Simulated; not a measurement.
## The 2H-WTe2 monolayer under a gate

Wanted: Fermi level and gate voltage of the 2H-WTe2 monolayer as it is charged.

Program: an electronic-structure code. Level of theory: plane-wave DFT, PBE-D3(BJ), built-in PAW. Results are calculated unless marked as measured.

## 1. Starting point

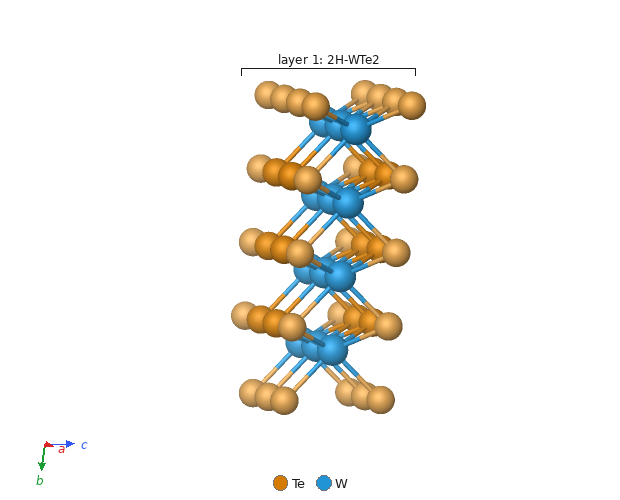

The cell as given, from the side, with the c axis across the page (tellurium orange, tungsten blue). 2×3×1 cells are drawn. Some periodic images of atoms are drawn too.

The cell holds 3 atoms: 2 Te and 1 W. Its edges and angles: a = 3.550 Å, b = 3.550 Å, c = 38.984 Å, α = 90.0°, β = 90.0°, γ = 120.0°. Vacuum lies along c.

## 2. Relaxation

The starting cell is a guess, so the in-plane lattice and the atoms are relaxed first, with the slab cut off from its images along the normal.

input.yaml reads:

```yaml
crystal:
  lattice:
    - [3.55, 0.0, 0.0]
    - [-1.775, 3.0743901834, 0.0]
    - [0.0, 0.0, 38.9836318417]
  atoms:
    - { symbol: Te, position: [0.3333333333, 0.6666666667, 0.4489063531] }
    - { symbol: W, position: [0.0, 0.0, 0.5] }
    - { symbol: Te, position: [0.3333333333, 0.6666666667, 0.5510936469] }
  periodic: [true, true, false]
kpoints:
  mp_grid: { grid: [12, 12, 1] }
hamiltonian:
  xc: pbe
  dispersion: d3bj
scf:
  occupations: { method: fermi_dirac, width: 0.05 }
  convergence: { dr2_threshold: 1.0e-09 }
relax:
  f_tol: 0.004
  max_steps: 90
  cell: {}
output:
  write_potential: true
  write_density: true
  volumetric_format: npy
```

Command:

```bash
$ dft run input.yaml --threads 4 --pin off --max-ram 16384MiB --backend cpu --events-out ev --progress --plain --runs-dir out
```

Numbers of over 12 decimals in the logs are rounded to 6 here.

Log:

```text
Warning: relax.cell: scf.convergence.dr2_threshold = 1e-9 eV is looser than the 1.53419757502e-10 eV advised for a relaxation that steers and ends on the stress (1e-10 eV for each atom of the cell: 3, times the square of relax.cell.stress_2d_tol = 0.05 N/m over 14.0 Å (the atoms' height at the walk's start and 5 Å past either face), 3.576e-2 GPa, over a crystal's default 0.05). What an SCF threshold leaves in a stress goes as its square root, and in the free energy as the threshold itself, and one threshold admits the most on a small cell: [figures from the program's tests cut] Set scf.convergence.dr2_threshold to 1.53419757502e-10 eV or tighter. [rest of the remark cut]
Engine: dft, aarch64-unknown-linux-gnu
Pseudopotentials: kind: paw
Pseudopotential: Te, paw, valence charge 16, recommended cutoff 420 eV (normal), Te.paw
Pseudopotential: W, paw, valence charge 14, recommended cutoff 420 eV (normal), W.paw
Functional definition: PBE
  parameter kappa = 0.804
  parameter beta = 0.066725
  exchange = pbe_x(kappa = kappa, mu = beta*pi^2/3)
  correlation = pbe_c(beta = beta)
Crystal: 3 atoms, lattice volume = 425.471 Å³
Basis set: ecut = 420 eV, 8213 PW (Γ), exchange–correlation on 48×48×540 points (8 copies of the dense FFT grid, shifted against one another)
Bands: 28, of which v1, the nominal top of the filled ones, is band 23 counted from 1 (22 counted from 0)
Symmetry: 12 space group operations
Space group: P-6m2 (ITA 187), of the structure as read, at distance tolerance 7.5e-5 Å
k-points: 19 of 144 (time reversal used)
Non-local potential: Te, projectors of the file, l = 0: 2, l = 1: 2, l = 2: 2, l = 3: 2
Non-local potential: W, projectors of the file, l = 0: 3, l = 1: 2, l = 2: 2, l = 3: 1
PAW form: soft (Blöchl's): semilocal exchange-correlation on the pseudo side does not see the compensation charge
PAW one-centre angular grid: Te, 590 points (default); XC on 64 Gauss nodes
PAW one-centre angular grid: W, 590 points (default); XC on 64 Gauss nodes
Initial density: superposition of atomic densities (neutral atoms: chi_scale 0, normalization atom), corrected by the library's trained network
Initial wavefunctions: pseudopotential atomic-orbital guess
Functional: x = pbe(κ = 0.804, μ = 0.219515), c = pbe(β = 0.066725)
SCF iter   1: F=—  HF=-24345.652288 eV  |F-HF|=—  |Δ(HF+E_count)|=         —  Δρ=1.99e-3  dr2=1.56e-2  ethr=1.77e-3  ⟨swp⟩=15.0  Hψ=3917  notcnv=0
preconditioner: auto → Resta (q_TF=auto, 1.883 Å⁻¹)  ε∞=2.2  [insulator: Δε(μ)=0.926 eV  Ē_g=6.973 eV  σ=0.050 eV  W_gap=1.00  n_scr=22 (ndim 8)  ℏωp=7.6 eV  f_vac=0.787  D(μ)=0.00/eV (n_scr^D=0)  ε∞_Penn≈2.2  vacuum switching on, ρ_ref=3.5e-3 e/Å³]
SCF iter   2: F=—  HF=-24345.655042 eV  |F-HF|=—  |Δ(HF+E_count)|=   2.75e-3  Δρ=1.05e-3  dr2=5.04e-3  ethr=3.40e-5  ⟨swp⟩=3.4  Hψ=1315  notcnv=0  defer=2
SCF iter   3: F=—  HF=-24345.658248 eV  |F-HF|=—  |Δ(HF+E_count)|=   3.21e-3  Δρ=9.54e-4  dr2=1.56e-2  ethr=1.10e-5  ⟨swp⟩=3.1  Hψ=914  notcnv=0  defer=2  recentre
SCF iter   4: F=—  HF=-24345.657045 eV  |F-HF|=—  |Δ(HF+E_count)|=   1.20e-3  Δρ=2.14e-4  dr2=2.60e-4  ethr=1.10e-5  ⟨swp⟩=2.8  Hψ=811  notcnv=0  defer=2
SCF iter   5: F=—  HF=-24345.657108 eV  |F-HF|=—  |Δ(HF+E_count)|=   6.33e-5  Δρ=4.91e-5  dr2=1.44e-5  ethr=5.66e-7  ⟨swp⟩=3.2  Hψ=922  notcnv=0  defer=2
SCF iter   6: F=—  HF=-24345.657100 eV  |F-HF|=—  |Δ(HF+E_count)|=   7.91e-6  Δρ=1.44e-5  dr2=2.93e-6  ethr=3.13e-8  ⟨swp⟩=3.5  Hψ=1115  notcnv=0  defer=2
SCF iter   7: F=—  HF=-24345.657123 eV  |F-HF|=—  |Δ(HF+E_count)|=   2.29e-5  Δρ=4.27e-6  dr2=2.46e-7  ethr=6.36e-9  ⟨swp⟩=2.2  Hψ=685  notcnv=0  defer=2
SCF iter   8: F=-24345.657123 eV  HF=-24345.657123 eV  |F-HF|=2.12e-9  |Δ(HF+E_count)|=   3.51e-8  Δρ=4.30e-7  dr2=6.12e-10  ethr=2.17e-12  ⟨swp⟩=13.3  Hψ=5178  notcnv=0
SCF 1 converged in 8 iterations: F = -24345.657123 eV  dr2 = 6.12e-10
  greatest PAW one-centre occupation: 1.000 electrons in one spin orbital (limit 2), on the W atom at site 1 (counted from 0), in its partial waves of l = 0
relax step   1: F+E_penalty+E_count = -24345.65712298 eV  Δ(F+E_penalty+E_count) = +0.000e0 eV  max|allowed force component| = 2.089e0 eV/Å  Δτ_max = 0.0000 Å  P = -5.402 N/m  Ω = 425.471 Å³  fix = [c, alpha, beta]  reactions: c -0.000 N/m  (8 SCF iters, accepted)
Crystal: 3 atoms, lattice volume = 420.951 Å³
Basis set: ecut = 420 eV, 8129 PW (Γ), exchange–correlation on 48×48×540 points (8 copies of the dense FFT grid, shifted against one another)
Initial density: handed on by an earlier stage of this run
Initial wavefunctions: those handed on with the density
iter 1 solved again at ethr=7.47e-4 eV; its pass at ethr=3.10e-3 eV (dr2=3.44e-1 eV) is discarded
SCF iter   1: F=—  HF=-24346.130468 eV  |F-HF|=—  |Δ(HF+E_count)|=         —  Δρ=6.44e-3  dr2=3.48e-1  ethr=7.47e-4  ⟨swp⟩=2.0  Hψ=4071  notcnv=0
preconditioner: auto → Resta (q_TF=auto, 1.886 Å⁻¹)  ε∞=2.0  [insulator: Δε(μ)=0.999 eV  Ē_g=7.529 eV  σ=0.050 eV  W_gap=1.00  n_scr=22 (ndim 8)  ℏωp=7.7 eV  f_vac=0.798  D(μ)=0.00/eV (n_scr^D=0)  ε∞_Penn≈2.0  vacuum switching on, ρ_ref=4.1e-3 e/Å³]
SCF iter   2: F=—  HF=-24346.143883 eV  |F-HF|=—  |Δ(HF+E_count)|=   1.34e-2  Δρ=5.48e-3  dr2=5.16e-1  ethr=7.47e-4  ⟨swp⟩=4.1  Hψ=958  notcnv=0
SCF iter   3: F=—  HF=-24346.080475 eV  |F-HF|=—  |Δ(HF+E_count)|=   6.34e-2  Δρ=2.13e-3  dr2=1.69e-2  ethr=7.47e-4  ⟨swp⟩=3.9  Hψ=1077  notcnv=0  defer=3
SCF iter   4: F=—  HF=-24346.076511 eV  |F-HF|=—  |Δ(HF+E_count)|=   3.96e-3  Δρ=4.73e-4  dr2=5.93e-4  ethr=3.67e-5  ⟨swp⟩=3.3  Hψ=931  notcnv=0  defer=3
SCF iter   5: F=—  HF=-24346.076489 eV  |F-HF|=—  |Δ(HF+E_count)|=   2.16e-5  Δρ=1.01e-4  dr2=5.90e-5  ethr=1.29e-6  ⟨swp⟩=3.8  Hψ=1162  notcnv=0  defer=3
SCF iter   6: F=—  HF=-24346.076507 eV  |F-HF|=—  |Δ(HF+E_count)|=   1.81e-5  Δρ=2.16e-5  dr2=2.92e-6  ethr=1.28e-7  ⟨swp⟩=3.1  Hψ=807  notcnv=0  defer=3
SCF iter   7: F=—  HF=-24346.076525 eV  |F-HF|=—  |Δ(HF+E_count)|=   1.72e-5  Δρ=3.38e-6  dr2=8.36e-8  ethr=6.34e-9  ⟨swp⟩=3.3  Hψ=999  notcnv=0  defer=3
SCF iter   8: F=—  HF=-24346.076525 eV  |F-HF|=—  |Δ(HF+E_count)|=   6.10e-8  Δρ=8.23e-7  dr2=4.08e-9  ethr=1.82e-10  ⟨swp⟩=3.2  Hψ=1146  notcnv=0  defer=3
SCF iter   9: F=-24346.076525 eV  HF=-24346.076525 eV  |F-HF|=1.36e-9  |Δ(HF+E_count)|=   9.78e-9  Δρ=1.88e-7  dr2=2.30e-10  ethr=2.17e-12  ⟨swp⟩=13.0  Hψ=4254  notcnv=0
SCF 2 converged in 9 iterations: F = -24346.076525 eV  dr2 = 2.30e-10
  greatest PAW one-centre occupation: 0.999 electrons in one spin orbital (limit 2), on the W atom at site 1 (counted from 0), in its partial waves of l = 0
relax step   2: F+E_penalty+E_count = -24346.07652459 eV  Δ(F+E_penalty+E_count) = -4.194e-1 eV  max|allowed force component| = 2.921e-1 eV/Å  Δτ_max = 0.1959 Å  P = -0.044 N/m  Ω = 420.951 Å³  energy of the carried Pulay correction = +1.614e-4 eV  fix = [c, alpha, beta]  reactions: c -0.000 N/m  (9 SCF iters, accepted)
Crystal: 3 atoms, lattice volume = 416.160 Å³
Basis set: ecut = 420 eV, 8081 PW (Γ), exchange–correlation on 48×48×540 points (8 copies of the dense FFT grid, shifted against one another)
iter 1 solved again at ethr=6.91e-6 eV; its pass at ethr=3.10e-3 eV (dr2=3.18e-3 eV) is discarded
SCF iter   1: F=—  HF=-24346.085399 eV  |F-HF|=—  |Δ(HF+E_count)|=         —  Δρ=8.58e-4  dr2=3.14e-3  ethr=6.91e-6  ⟨swp⟩=3.1  Hψ=4006  notcnv=0
preconditioner: auto → Resta (q_TF=auto, 1.890 Å⁻¹)  ε∞=2.0  [insulator: Δε(μ)=1.214 eV  Ē_g=7.571 eV  σ=0.050 eV  W_gap=1.00  n_scr=22 (ndim 8)  ℏωp=7.7 eV  f_vac=0.794  D(μ)=0.00/eV (n_scr^D=0)  ε∞_Penn≈2.0  vacuum switching on, ρ_ref=4.2e-3 e/Å³]
SCF iter   2: F=—  HF=-24346.084747 eV  |F-HF|=—  |Δ(HF+E_count)|=   6.53e-4  Δρ=3.99e-4  dr2=9.08e-4  ethr=6.83e-6  ⟨swp⟩=3.4  Hψ=1003  notcnv=0
SCF iter   3: F=—  HF=-24346.084821 eV  |F-HF|=—  |Δ(HF+E_count)|=   7.48e-5  Δρ=3.57e-4  dr2=1.59e-3  ethr=1.97e-6  ⟨swp⟩=3.1  Hψ=926  notcnv=0
SCF iter   4: F=—  HF=-24346.084638 eV  |F-HF|=—  |Δ(HF+E_count)|=   1.84e-4  Δρ=1.09e-4  dr2=3.15e-5  ethr=1.97e-6  ⟨swp⟩=2.7  Hψ=729  notcnv=0
SCF iter   5: F=—  HF=-24346.084643 eV  |F-HF|=—  |Δ(HF+E_count)|=   5.04e-6  Δρ=2.03e-5  dr2=2.56e-6  ethr=6.86e-8  ⟨swp⟩=3.7  Hψ=1015  notcnv=0
SCF iter   6: F=—  HF=-24346.084660 eV  |F-HF|=—  |Δ(HF+E_count)|=   1.71e-5  Δρ=4.00e-6  dr2=2.32e-7  ethr=5.57e-9  ⟨swp⟩=3.2  Hψ=915  notcnv=0
SCF iter   7: F=—  HF=-24346.084660 eV  |F-HF|=—  |Δ(HF+E_count)|=   2.17e-8  Δρ=1.31e-6  dr2=1.95e-8  ethr=5.05e-10  ⟨swp⟩=3.1  Hψ=878  notcnv=0
SCF iter   8: F=-24346.084660 eV  HF=-24346.084660 eV  |F-HF|=1.10e-9  |Δ(HF+E_count)|=   9.99e-9  Δρ=1.49e-7  dr2=1.28e-10  ethr=2.17e-12  ⟨swp⟩=12.5  Hψ=4969  notcnv=0
SCF 3 converged in 8 iterations: F = -24346.084660 eV  dr2 = 1.28e-10
relax step   3: F+E_penalty+E_count = -24346.08466000 eV  Δ(F+E_penalty+E_count) = -8.135e-3 eV  max|allowed force component| = 7.355e-2 eV/Å  Δτ_max = 0.0327 Å  P = -0.197 N/m  Ω = 416.160 Å³  energy of the carried Pulay correction = +3.344e-4 eV  fix = [c, alpha, beta]  reactions: c -0.000 N/m  (8 SCF iters, accepted)
[...]
relax step   4: F+E_penalty+E_count = -24346.08505429 eV  Δ(F+E_penalty+E_count) = -3.943e-4 eV  max|allowed force component| = 2.308e-3 eV/Å  Δτ_max = 0.0044 Å  P = -0.007 N/m  Ω = 415.865 Å³  energy of the carried Pulay correction = +3.451e-4 eV  fix = [c, alpha, beta]  reactions: c -0.000 N/m  (7 SCF iters, accepted)
Initial wavefunctions: pseudopotential atomic-orbital guess (no wavefunctions were taken with the density)
iter 1 solved again at ethr=3.57e-8 eV; its pass at ethr=3.10e-3 eV (dr2=1.64e-5 eV) is discarded
SCF iter   1: F=—  HF=-24346.084650 eV  |F-HF|=—  |Δ(HF+E_count)|=         —  Δρ=1.48e-5  dr2=1.27e-7  ethr=3.57e-8  ⟨swp⟩=7.7  Hψ=6655  notcnv=0
preconditioner: auto → Resta (q_TF=auto, 1.890 Å⁻¹)  ε∞=2.0  [insulator: Δε(μ)=1.199 eV  Ē_g=7.578 eV  σ=0.050 eV  W_gap=1.00  n_scr=22 (ndim 8)  ℏωp=7.7 eV  f_vac=0.795  D(μ)=0.00/eV (n_scr^D=0)  ε∞_Penn≈2.0  vacuum switching on, ρ_ref=4.2e-3 e/Å³]
SCF iter   2: F=—  HF=-24346.084677 eV  |F-HF|=—  |Δ(HF+E_count)|=   2.74e-5  Δρ=7.42e-6  dr2=3.53e-8  ethr=2.76e-10  ⟨swp⟩=3.9  Hψ=1359  notcnv=0
SCF iter   3: F=—  HF=-24346.084677 eV  |F-HF|=—  |Δ(HF+E_count)|=   4.49e-8  Δρ=2.23e-6  dr2=6.01e-8  ethr=7.67e-11  ⟨swp⟩=2.9  Hψ=1126  notcnv=0
SCF iter   4: F=—  HF=-24346.084677 eV  |F-HF|=—  |Δ(HF+E_count)|=   6.58e-9  Δρ=1.01e-6  dr2=4.28e-9  ethr=7.67e-11  ⟨swp⟩=3.1  Hψ=809  notcnv=0
SCF iter   5: F=-24346.084677 eV  HF=-24346.084677 eV  |F-HF|=3.09e-10  |Δ(HF+E_count)|=  4.00e-10  Δρ=2.37e-7  dr2=8.05e-11  ethr=2.17e-12  ⟨swp⟩=15.9  Hψ=5006  notcnv=0
SCF 5 converged in 5 iterations: F = -24346.084677 eV  dr2 = 8.05e-11
relax step   5: F+E_penalty+E_count = -24346.08467731 eV  Δ(F+E_penalty+E_count) = +3.770e-4 eV  max|allowed force component| = 2.249e-3 eV/Å  Δτ_max = 0.0000 Å  P = -0.005 N/m  Ω = 415.865 Å³  fix = [c, alpha, beta]  reactions: c -0.000 N/m  stress off target by 5.19e-3 N/m on what of the cell is left free  SCF on the basis re-selected at this cell (its energy is not comparable with the rows above)  (5 SCF iters)
basis re-selected at this cell: Δ(F+E_penalty+E_count) = +3.770e-4 eV, ΔP = +0.002 N/m vs the last step (what re-selecting the basis moved, of the pressure what is left beyond the Pulay correction that the steps carried, after the strain that the cell walked since its last selection, with what the two solves' SCF thresholds leave and, on support functions, any second-order correction that the steps lacked; it is no m [...]
SCF converged after 5 iterations
Free energy (F): -24346.084677 eV
Harris-Foulkes:  -24346.084677 eV  (|F-HF|=3.09e-10)
Internal energy: -24346.084677 eV  (E = F + TS)
E sigma→0 (E₀):  -24346.084677 eV
Entropy (-TS):   -0.000000 eV (-0.000 meV/atom)
Fermi energy:    -4.053352 eV
--- Per-component energies (eV) ---
  E_band       = -1404.848355
  E_kinetic    = 813.198597
  E_local      = -144734.201683  (includes V_loc(G=0)·N_el)
  E_nonlocal   = -618.296997
  E_hartree    = 72234.461469
  E_xc         = -515.790715
  E_vxc        = -447.528716  (∫ρ·V_xc dr)
  E_paw        = -17888.508808  (= ΣΔE_a)
  E_vpaw       = -886.941461  (= ΣTr[D̂ρ^β])
  E_aug_tail   = -0.000401  (compensation charges beyond the density's cutoff)
  E_ewald      = 66364.219574
  E_disp       = -1.165713  (pairwise vdW)
  E_smearing   = -0.000000  (= −TS)
  E_closure    = 0.000000  (closes the sum)
  Σ components = -24346.084677   (vs F -24346.084677, Δ=0.00e0)
--- Forces (eV/Å), atoms counted from 1 ---
  atom   1  Te     0.00000000    -0.00000000     0.00224903
  atom   2  W     -0.00000000     0.00000000    -0.00000000
  atom   3  Te    -0.00000000    -0.00000000    -0.00224903
  max |Σ_I F_I| component: 1.62e-17 eV/Å
--- 2D stress c σ (N/m, compression-positive) ---
       -0.005195      -0.000000       0.000000
        0.000000      -0.005195       0.000000
        0.000000       0.000000      -0.000000
  P = ½ c Tr σ = -0.0052 N/m
--- Band table (eV; the first three rows and the last of 19) ---
  k-point 0: bands = [... 19 lower, -6.4019, -5.4814, -5.4814, -5.2790, -1.4602, -1.4602, -1.1955, -1.1955, ... 1 higher]
  k-point 1: bands = [... 19 lower, -6.3152, -5.6317, -5.4980, -5.2795, -1.8312, -1.8164, -1.4050, -1.3446, ... 1 higher]
  k-point 2: bands = [... 19 lower, -6.0723, -5.9932, -5.7117, -5.3502, -2.6592, -2.2675, -1.8737, -1.0948, ... 1 higher]
  k-point 18: bands = [... 19 lower, -7.9349, -7.8502, -6.6064, -4.6433, -3.4445, -2.6370, -1.7209, -0.4586, ... 1 higher]
  the weakly bound empty levels are not read free of the cell's end (no_gap_told)
--- Relaxed structure (4 steps of the walk, 4 accepted, 1 SCFs on fresh bases) ---
  F+E_penalty+E_count = -24346.08467731 eV   max|allowed force component| = 2.249e-3 eV/Å   (the final SCF, on the basis selected at the relaxed cell)
  cell:  # Å, volume = 415.8653 Å³
    - [3.509699, 0, 0]
    - [-1.754850, 3.039489, 0]
    - [0, 0, 38.9836318417]
  atoms:
    - { symbol: Te, position: [0.333333, 0.666667, 0.453208] }
    - { symbol: W, position: [0, -2.878355989888598e-17, 0.5] }
    - { symbol: Te, position: [0.333333, 0.666667, 0.546792] }
```

Elapsed: 30 s, on 4 threads of Arm Neoverse V1, shared host; peak memory 0.76 GiB.

Step by step:

```
step  energy less that of the first step (eV)  largest force component (eV/Å)  volume (Å³)
   1                                   0.0000                          2.0895       425.47
   2                                  -0.4194                          0.2921       420.95
   3                                  -0.4275                          0.0735       416.16
   4                                  -0.4279                          0.0023       415.87
  5*                                  -0.4276                          0.0022       415.87
```

Relaxation steps marked * repeat the geometry before them on a plane-wave basis chosen anew for their cell, so energy and pressure can jump there.

Forces are held to the 12 operations that the run works with; a distortion that breaks them can't arise in this run.

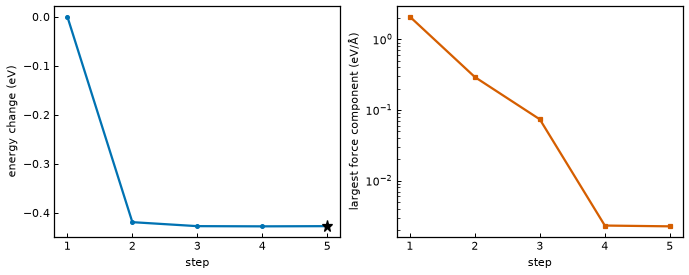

Energy and largest force along the relaxation. Stars mark steps on a basis chosen anew.

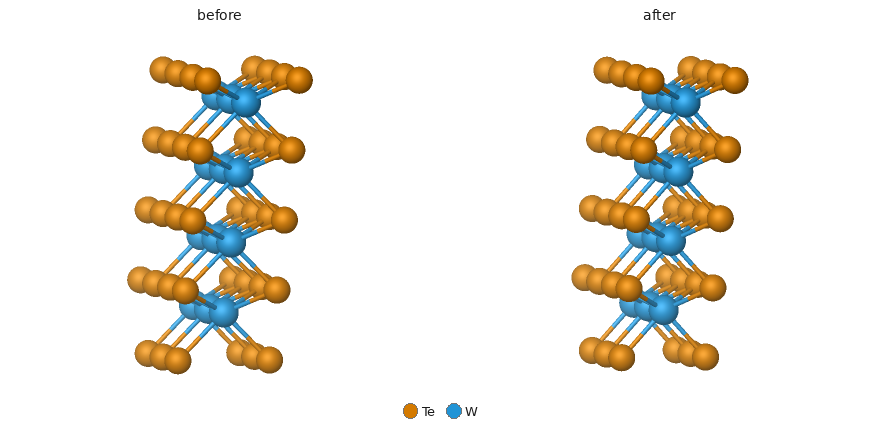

The structure before and after the relaxation, drawn at the same scale.

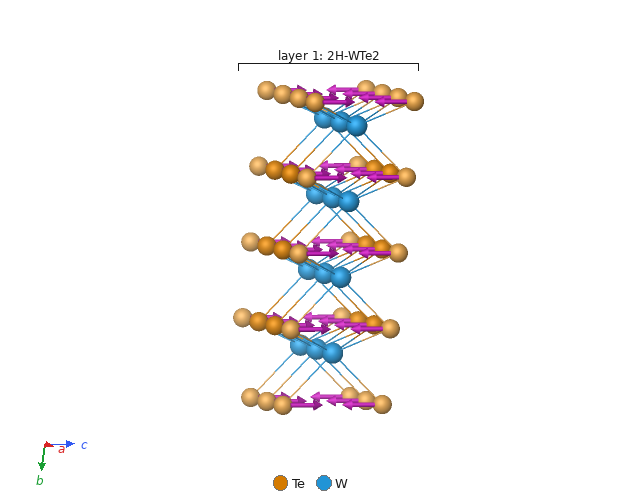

Displacements in the relaxation, exaggerated, measured against the changing cell; the longest in the cell stands for 0.17 Å. 2×3×1 cells are drawn. Some periodic images of atoms are drawn too.

```csv
cell as run,before,after,change
a (Å),3.550,3.510,-1.1 %
b (Å),3.550,3.510,-1.1 %
```

The atoms that moved most (Å, along periodic axes as changes of fractional coordinates times the final cell, across vacuum about the mean position):

```csv
atom,dx,dy,dz,length
Te3,0.000,0.000,-0.168,0.168
Te1,0.000,0.000,0.168,0.168
```

Final coordinates:

```xyz
3
Lattice="3.5097 0.0000 0.0000 -1.7548 3.0395 0.0000 0.0000 0.0000 38.9836" Properties=species:S:1:pos:R:3
Te    0.0000    2.0263   17.6677
W     0.0000    0.0000   19.4918
Te    0.0000    2.0263   21.3159
```

The lattice constant a goes from 3.550 to 3.510 Å.

(Part 1 of 3 ends here.)

[Logs are printed without paths, hosts, clocks, repeated set-up lines and the standing remarks that a program may print on its own settings, such as how far it seeks lower states.]

[Hosts, paths, dates, database ids (printed as entryN), source tags and the programs' standing remarks are cut or masked in the printed files.]

[Maps of the electrostatic potential energy from the program leave out the sawtooth potential of an applied field or a dipole correction, so their vacuum need not be flat; planar profiles and work functions include it.]
